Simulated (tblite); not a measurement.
Run report: C5H9FO2Si, geometry relaxation

System: C5H9FO2Si.
Method: GFN2-xTB geometry optimisation, gas phase (tblite 0.8.0).

It belongs to a series of runs on one base structure; here: CH2 inserted into a C-Si bond.

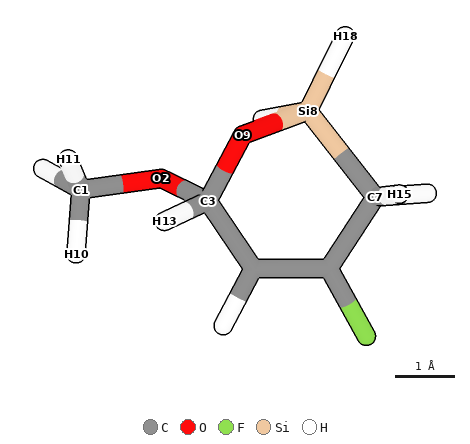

The starting structure (stick view, seen on its broad side; atoms are numbered from 1 in the order of the input). Bond lengths as drawn: C–C 1.33 to 1.46 Å, C–F 1.38 Å, C–H 1.09 to 1.13 Å, C–O 1.35 to 1.42 Å, C–Si 1.88 Å, H–Si 1.44 to 1.48 Å and O–Si 1.73 Å.

**Summary**

| quantity | value |
| --- | --- |
| outcome | converged |
| total energy | −814.3122 eV |
| hardware | 1 CPU thread, shared host |
| wall time | 2.2 s |
| peak memory | 0.18 GiB |

**The input**
```
{"job": {"kind": "relax", "xc": "GFN2-xTB", "basis": "xTB"}, "charge": 0, "multiplicity": 1}
C      2.650400    -0.699700    -0.324900
O      1.272600    -0.688800     0.012400
C      0.647700     0.453800    -0.492300
C     -0.306100     0.022700    -1.497800
C     -1.625100    -0.043000    -1.345100
F     -2.440700    -0.481400    -2.370300
C     -2.262000     0.371000    -0.103900
Si    -1.011100     0.225500     1.285700
O      0.257400     1.176500     0.582200
H      2.652100    -0.695400    -1.440600
H      3.086200     0.273300     0.008300
H      3.183700    -1.535500     0.116000
H      1.470900     0.996200    -1.017400
H      0.079600    -0.317400    -2.477500
H     -2.471500     1.481600    -0.205500
H     -3.236100    -0.081300     0.134500
H     -0.485500    -1.154000     1.299000
H     -1.471200     0.702000     2.560800
```

The first line tells a small driver script what to run in tblite; the rest is the geometry in Å.

Launched with:
```bash
OMP_NUM_THREADS=1 python <driver script> task.json out
```

**What the program printed**
```
step      E/eV     max force
  0    -813.18881    2.936
  1    -813.48858    1.321
  2    -813.55773    1.041
  3    -813.61561    0.789
  4    -813.69363    0.726
  5    -813.78027    0.740
  6    -813.84865    0.640
  7    -813.90402    0.699
  8    -813.94089    0.567
  9    -813.97313    0.498
 10    -813.99733    0.439
 11    -814.01490    0.351
 12    -814.02910    0.330
 13    -814.04076    0.268
 14    -814.05004    0.245
 15    -814.05755    0.201
 16    -814.06466    0.222
 17    -814.07319    0.265
 18    -814.08344    0.229
 19    -814.09361    0.246
 20    -814.10196    0.214
 21    -814.10943    0.194
 22    -814.11751    0.244
 23    -814.12572    0.248
 24    -814.13233    0.173
 25    -814.13703    0.170
 26    -814.14106    0.176
 27    -814.14558    0.184
 28    -814.14997    0.158
 29    -814.15318    0.140
 30    -814.15569    0.141
 31    -814.15848    0.146
 32    -814.16192    0.164
 33    -814.16557    0.154
 34    -814.16850    0.100
 35    -814.17057    0.168
 36    -814.17273    0.109
 37    -814.17535    0.102
 38    -814.17773    0.106
 39    -814.17883    0.102
 40    -814.18022    0.093
 41    -814.18188    0.090
 42    -814.18405    0.096
 43    -814.18600    0.090
 44    -814.18758    0.088
 45    -814.18915    0.103
 46    -814.19133    0.113
 47    -814.19427    0.146
 48    -814.19735    0.141
 49    -814.20023    0.118
 50    -814.20324    0.124
 51    -814.20644    0.120
 52    -814.21011    0.159
 53    -814.21376    0.170
 54    -814.21629    0.325
 55    -814.22217    0.172
 56    -814.22883    0.145
 57    -814.23731    0.194
 58    -814.24313    0.179
 59    -814.24938    0.191
 60    -814.25369    0.155
 61    -814.25793    0.126
 62    -814.26033    0.107
 63    -814.26270    0.120
 64    -814.26530    0.159
 65    -814.27034    0.200
 66    -814.27626    0.216
 67    -814.28188    0.156
 68    -814.28340    0.210
 69    -814.28571    0.104
 70    -814.28684    0.083
 71    -814.28981    0.069
 72    -814.29092    0.089
 73    -814.29184    0.073
 74    -814.29244    0.059
 75    -814.29309    0.052
 76    -814.29372    0.054
 77    -814.29429    0.050
 78    -814.29475    0.051
 79    -814.29515    0.046
 80    -814.29554    0.043
 81    -814.29584    0.030
 82    -814.29602    0.028
 83    -814.29610    0.022
 84    -814.29616    0.016
 85    -814.29622    0.017
 86    -814.29628    0.016
 87    -814.29634    0.019
 88    -814.29639    0.020
 89    -814.29646    0.021
 90    -814.29652    0.018
 91    -814.29656    0.016
 92    -814.29659    0.016
 93    -814.29664    0.019
 94    -814.29671    0.027
 95    -814.29683    0.030
 96    -814.29697    0.036
 97    -814.29713    0.042
 98    -814.29730    0.041
 99    -814.29753    0.042
100    -814.29789    0.049
101    -814.29840    0.055
102    -814.29894    0.047
103    -814.29934    0.052
104    -814.29963    0.050
105    -814.29989    0.046
106    -814.30016    0.042
107    -814.30046    0.039
108    -814.30081    0.047
109    -814.30125    0.066
110    -814.30183    0.049
111    -814.30247    0.067
112    -814.30318    0.049
113    -814.30353    0.047
114    -814.30375    0.032
115    -814.30392    0.033
116    -814.30410    0.031
117    -814.30425    0.042
118    -814.30441    0.026
119    -814.30455    0.021
120    -814.30462    0.020
121    -814.30472    0.019
122    -814.30480    0.022
123    -814.30490    0.022
124    -814.30502    0.026
125    -814.30516    0.039
126    -814.30533    0.044
127    -814.30552    0.035
128    -814.30569    0.026
129    -814.30583    0.023
130    -814.30596    0.033
131    -814.30611    0.039
132    -814.30628    0.033
133    -814.30651    0.036
134    -814.30674    0.036
135    -814.30702    0.055
136    -814.30738    0.062
137    -814.30773    0.070
138    -814.30818    0.043
139    -814.30852    0.037
140    -814.30890    0.035
141    -814.30916    0.034
142    -814.30952    0.042
143    -814.30978    0.042
144    -814.30998    0.028
145    -814.31009    0.056
146    -814.31026    0.035
147    -814.31048    0.022
148    -814.31068    0.025
149    -814.31083    0.029
150    -814.31093    0.029
151    -814.31105    0.021
152    -814.31114    0.021
153    -814.31123    0.023
154    -814.31131    0.019
155    -814.31138    0.017
156    -814.31145    0.022
157    -814.31151    0.026
158    -814.31155    0.024
159    -814.31161    0.035
160    -814.31168    0.023
161    -814.31178    0.025
162    -814.31194    0.036
163    -814.31201    0.019
164    -814.31209    0.014
165    -814.31216    0.017
166    -814.31218    0.010
167    -814.31220    0.007
```

**Trajectory as extended XYZ (Å, eV, eV/Å), 6 of the 168 frames kept, from step=0 to step=167**
```
18
Properties=species:S:1:pos:R:3:forces:R:3 step=0 energy=-813.18881
C     2.6504   -0.6997   -0.3249   -0.2140   0.9500  -0.6650
O     1.2726   -0.6888    0.0124    1.1820  -1.3180   0.2430
C     0.6477    0.4538   -0.4923    2.1360   0.3750  -0.3190
C    -0.3061    0.0227   -1.4978   -1.6980  -0.6720  -2.2990
C    -1.6251   -0.0430   -1.3451    0.2440  -0.3640  -0.4610
F    -2.4407   -0.4814   -2.3703    0.5870   0.2570   0.6730
C    -2.2620    0.3710   -0.1039   -1.5290   1.5270   0.5040
Si   -1.0111    0.2255    1.2857    1.5040   0.0360  -0.2680
O     0.2574    1.1765    0.5822   -2.2280  -0.2390   1.2470
H     2.6521   -0.6954   -1.4406    0.6930  -0.4030   0.5130
H     3.0862    0.2733    0.0083    0.1090  -0.6700  -0.0130
H     3.1837   -1.5355    0.1160   -0.3040  -0.0440  -0.0680
H     1.4709    0.9962   -1.0174   -0.5970   0.5340   0.0910
H     0.0796   -0.3174   -2.4775    0.0650   0.3320   0.7460
H    -2.4715    1.4816   -0.2055   -0.0480  -0.8830   0.0780
H    -3.2361   -0.0813    0.1345    0.3800  -0.0720  -0.4760
H    -0.4855   -1.1540    1.2990   -0.3930   0.2630   0.3410
H    -1.4712    0.7020    2.5608    0.1090   0.3910   0.1330
18
Properties=species:S:1:pos:R:3:forces:R:3 step=33 energy=-814.16557
C     2.8696   -0.7109   -0.4393    0.0620  -0.0030   0.0500
O     1.4648   -0.8467   -0.4426    0.0420   0.0030   0.0160
C     0.7270    0.3411   -0.5542   -0.0680  -0.0320  -0.0010
C    -0.3590    0.0866   -1.5583   -0.0210   0.0440  -0.0420
C    -1.6577    0.0403   -1.3137    0.0130   0.0380  -0.0210
F    -2.4859   -0.2900   -2.3464    0.0670   0.0690   0.0370
C    -2.3853    0.3419   -0.0558    0.0180  -0.0300  -0.0700
Si   -1.1305    0.2513    1.3771    0.0540  -0.0030  -0.1440
O     0.2682    0.7362    0.6978    0.0000   0.0770   0.0190
H     3.2511   -0.6696   -1.4680    0.0060   0.0400   0.0650
H     3.1965    0.1779    0.1087   -0.0560  -0.0130  -0.0100
H     3.2673   -1.5929    0.0591   -0.0080  -0.0530  -0.0410
H     1.3821    1.1561   -0.9144   -0.0730  -0.0200  -0.0140
H     0.0087   -0.1296   -2.5483   -0.0020  -0.0640  -0.0470
H    -2.8272    1.3385   -0.1548   -0.0190  -0.0680   0.0480
H    -3.2103   -0.3659    0.0250   -0.0420   0.0510   0.0690
H    -1.0900   -1.1263    1.8526    0.0310  -0.0770   0.0700
H    -1.2979    1.2683    2.3989   -0.0030   0.0410   0.0140
18
Properties=species:S:1:pos:R:3:forces:R:3 step=67 energy=-814.28188
C     2.7346   -0.7229   -0.1871    0.0280  -0.0630   0.0180
O     1.4205   -0.8790   -0.6789    0.0460   0.0940  -0.0020
C     0.7203    0.3226   -0.8070   -0.0120   0.0170   0.0430
C    -0.4456    0.0627   -1.7109    0.0380   0.0190   0.0110
C    -1.7152    0.0464   -1.3439    0.0350   0.0680  -0.0460
F    -2.6441   -0.1673   -2.3156   -0.0390  -0.0610   0.0060
C    -2.3164    0.2755   -0.0057    0.0520  -0.0300  -0.0150
Si   -0.9180    0.3295    1.2869    0.1480  -0.0370  -0.0320
O     0.3767    0.8456    0.4386   -0.0260  -0.0480  -0.0190
H     3.3270   -0.0806   -0.8505   -0.0100  -0.0730  -0.0390
H     2.7436   -0.2838    0.8127   -0.0780   0.0020   0.0750
H     3.1547   -1.7258   -0.1538    0.0540   0.0320  -0.0100
H     1.3719    1.0815   -1.2853   -0.0040   0.0070   0.0510
H    -0.1602   -0.1394   -2.7312   -0.1010   0.0060  -0.0310
H    -2.9005    1.1980   -0.0532    0.0060  -0.0010   0.0580
H    -3.0259   -0.5283    0.1866   -0.0900  -0.0200  -0.0110
H    -0.7270   -1.0169    1.8424   -0.0220   0.0860  -0.0230
H    -1.0052    1.3885    2.2794   -0.0280   0.0030  -0.0340
18
Properties=species:S:1:pos:R:3:forces:R:3 step=100 energy=-814.29789
C     2.6623   -0.7451   -0.1155   -0.0120  -0.0110  -0.0440
O     1.4147   -0.8495   -0.7696   -0.0100  -0.0120   0.0110
C     0.7303    0.3627   -0.8873    0.0010   0.0010   0.0140
C    -0.4602    0.1096   -1.7639    0.0140  -0.0080  -0.0110
C    -1.7139    0.0439   -1.3480   -0.0190   0.0220  -0.0150
F    -2.6739   -0.1939   -2.2849    0.0130  -0.0160   0.0080
C    -2.2731    0.2251    0.0151   -0.0110   0.0040  -0.0100
Si   -0.8357    0.3436    1.2546    0.0000  -0.0120   0.0150
O     0.4098    0.8866    0.3608    0.0260   0.0300   0.0120
H     3.3291   -0.0655   -0.6570    0.0050   0.0190  -0.0170
H     2.5424   -0.3881    0.9097   -0.0090   0.0160   0.0330
H     3.0813   -1.7473   -0.1147    0.0210  -0.0410   0.0160
H     1.3874    1.1177   -1.3629   -0.0030  -0.0040  -0.0210
H    -0.2265   -0.0685   -2.8019   -0.0120   0.0250   0.0010
H    -2.8915    1.1264    0.0152   -0.0020   0.0030  -0.0090
H    -2.9517   -0.6031    0.2212   -0.0170  -0.0220  -0.0190
H    -0.5931   -0.9759    1.8379    0.0160  -0.0150   0.0180
H    -0.9464    1.4277    2.2147   -0.0010   0.0210   0.0180
18
Properties=species:S:1:pos:R:3:forces:R:3 step=134 energy=-814.30674
C     2.5413   -0.8232   -0.0664    0.0020   0.0010  -0.0070
O     1.2912   -0.8376   -0.7253    0.0050  -0.0080   0.0350
C     0.7389    0.4317   -0.9226   -0.0140  -0.0050  -0.0060
C    -0.4553    0.2582   -1.8144    0.0020   0.0140  -0.0080
C    -1.6891    0.0871   -1.3695    0.0040   0.0020  -0.0050
F    -2.6770   -0.0604   -2.2943   -0.0040  -0.0020   0.0140
C    -2.1929    0.0553    0.0259    0.0050   0.0080  -0.0100
Si   -0.7637    0.4223    1.2305   -0.0090   0.0160   0.0080
O     0.4201    1.0356    0.2927    0.0090   0.0000  -0.0090
H     3.3089   -0.3648   -0.7017   -0.0210  -0.0030   0.0160
H     2.4807   -0.2759    0.8789    0.0040  -0.0140  -0.0180
H     2.7922   -1.8642    0.1242    0.0110   0.0080  -0.0090
H     1.4767    1.0945   -1.4114   -0.0040   0.0090   0.0270
H    -0.2556    0.2436   -2.8738   -0.0040  -0.0030   0.0010
H    -3.0009    0.7861    0.1095   -0.0150  -0.0030  -0.0090
H    -2.6518   -0.9188    0.2033   -0.0030  -0.0170  -0.0100
H    -0.3691   -0.8079    1.9158    0.0130  -0.0310   0.0050
H    -1.0034    1.5448    2.1222    0.0190   0.0270  -0.0140
18
Properties=species:S:1:pos:R:3:forces:R:3 step=167 energy=-814.31220
C     2.4320   -0.9177   -0.0456    0.0020  -0.0010  -0.0030
O     1.1804   -0.8430   -0.6958    0.0000   0.0000   0.0030
C     0.7443    0.4623   -0.9396    0.0000   0.0010  -0.0050
C    -0.4523    0.3795   -1.8411   -0.0030   0.0050   0.0020
C    -1.6659    0.1314   -1.3748    0.0030  -0.0020   0.0010
F    -2.6964    0.0933   -2.2599    0.0000   0.0010   0.0010
C    -2.0813   -0.1095    0.0280    0.0020  -0.0030   0.0040
Si   -0.7444    0.5602    1.2154   -0.0030  -0.0010   0.0020
O     0.4444    1.1242    0.2533    0.0010  -0.0040  -0.0040
H     3.2217   -0.4958   -0.6775    0.0010   0.0030  -0.0020
H     2.4134   -0.3842    0.9089    0.0000  -0.0020   0.0020
H     2.6217   -1.9750    0.1236   -0.0010  -0.0020   0.0030
H     1.5457    1.0495   -1.4210    0.0010   0.0020  -0.0020
H    -0.2860    0.5142   -2.8969    0.0010   0.0000   0.0030
H    -3.0605    0.3469    0.1808    0.0010  -0.0010  -0.0020
H    -2.2206   -1.1845    0.1628   -0.0030   0.0010  -0.0020
H    -0.2896   -0.5253    2.0872   -0.0010   0.0060  -0.0030
H    -1.1154    1.7796    1.9159   -0.0010  -0.0020   0.0010
```

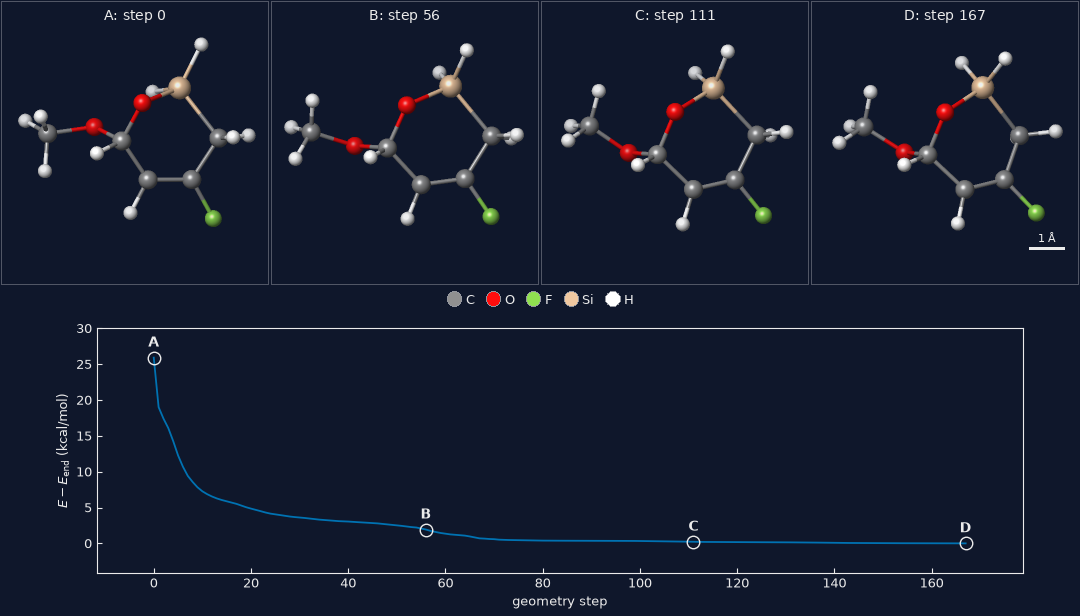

Frames of the relaxation (ball-and-stick view, seen on its broad side) above the curves, on which the letters mark them (steps are counted from 0).

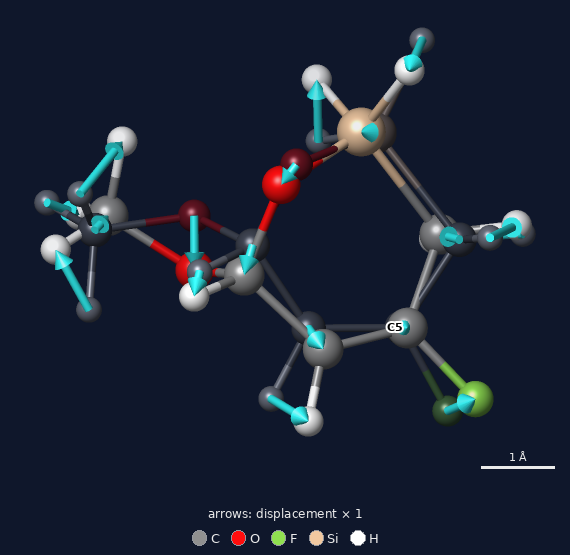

Start (faint) and end (solid) with the displacements as teal arrows, at true length (ball-and-stick view, seen on its broad side). The two geometries are laid on each other by the best rigid fit. The largest move after the best rigid fit is that of H16, 1.52 Å. By element the largest moves are H 1.52 Å, O 0.75 Å, F 0.69 Å, C 0.55 Å, Si 0.39 Å. Distances before and after: Si8–O9 1.734 → 1.630 Å, C3–C4 1.451 → 1.500 Å, C3–O9 1.352 → 1.397 Å, C7–H15 1.135 → 1.091 Å. Among the angles that change: C3–O9–Si8 103.9° → 119.8°, O9–Si8–H18 114.3° → 100.4°, C4–C3–O9 121.3° → 111.6°. Over 167 geometry steps the energy falls by 25.9 kcal/mol. The largest force component goes from 2.3 to 0.006 eV/Å. (Atoms are counted from 1 in the order of the input.)

Hardware: one thread of Arm Neoverse N1. The machine was shared with other jobs.
